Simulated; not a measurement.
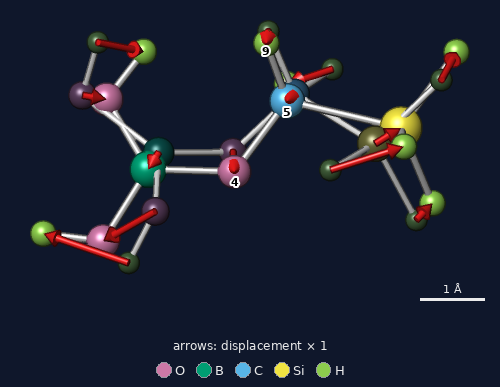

A relaxation of CH7BO3Si. The starting structure is drawn faded, the final one solid; red arrows show the displacements, at their true length. The two geometries are superimposed by the best rigid fit.

The picture is a ball-and-stick view, seen at a tilt.

The run was meant to prepare an end point of a later path (hydrogen shift) calculation, from a guessed geometry; whether the relaxed structure still is that end point isn't judged here.

Level of theory: RKS PBE0-D4/def2-SVP.

Input
```yaml
crystal:
  periodic: [false, false, false]
  atoms:
    - { symbol: O, position_ang: [0.8512, -2.6411, 0.467] }
    - { symbol: B, position_ang: [0.3311, -1.4827, -0.3634] }
    - { symbol: O, position_ang: [1.0532, -1.0808, -1.5644] }
    - { symbol: O, position_ang: [-0.8482, -0.7771, -0.0205] }
    - { symbol: C, position_ang: [-0.6604, 0.2937, 0.8279] }
    - { symbol: Si, position_ang: [-0.4146, 1.8997, -0.1347] }
    - { symbol: H, position_ang: [1.4183, -2.1783, 1.1385] }
    - { symbol: H, position_ang: [0.7443, -1.614, -2.2888] }
    - { symbol: H, position_ang: [0.1936, 0.1592, 1.5925] }
    - { symbol: H, position_ang: [-1.5584, 0.4572, 1.5015] }
    - { symbol: H, position_ang: [-0.279, 3.0141, 0.8171] }
    - { symbol: H, position_ang: [0.8175, 1.7797, -0.9403] }
    - { symbol: H, position_ang: [-1.6282, 2.1355, -1.0176] }
basis:
  gaussian: { orbitals: def2-SVP }
hamiltonian:
  xc: pbe0
  dispersion: d4
relax:
  f_tol: 0.02
  max_steps: 50
```

Command:
```bash
dft run input.yaml --threads 2 --pin off --max-ram 3072MiB --backend cpu --events-out ev --progress --plain --runs-dir out
```

> What did the optimiser do to the structure, and how much energy did it gain?

H8 moves most after the best rigid fit: 1.52 Å. Largest moves by element: H 1.52 Å, O 1.24 Å, C 0.57 Å, Si 0.49 Å, B 0.35 Å. Among the contacts that change: O1–B2 1.517 → 1.369 Å, B2–O3 1.458 → 1.357 Å, B2–O4 1.416 → 1.369 Å, C5–H9 1.154 → 1.110 Å. Bond angles that change, for instance: B2–O1–H7 102.1° → 113.8°, B2–O4–C5 115.0° → 121.6°, H9–C5–H10 102.1° → 106.8°. Among other motions, groups turn about B2–O4 by about 90°, O1–B2 by about 90°, O4–C5 by about 85°. After 27 accepted moves (28 points after the start) the energy has fallen by 42.6 kcal/mol. The largest force component goes from 4 to 0.011 eV/Å. The line search rejected the trial step at point 15 of the run, counted from 0.

Cost: the PBE0-D4/def2-SVP relaxation behind this (13 atoms in its input) took 83 s on 2 threads of Intel Xeon Platinum 8488C (Sapphire Rapids), with a peak memory of 0.31 GiB. The host was shared with other jobs. The program was a development build.
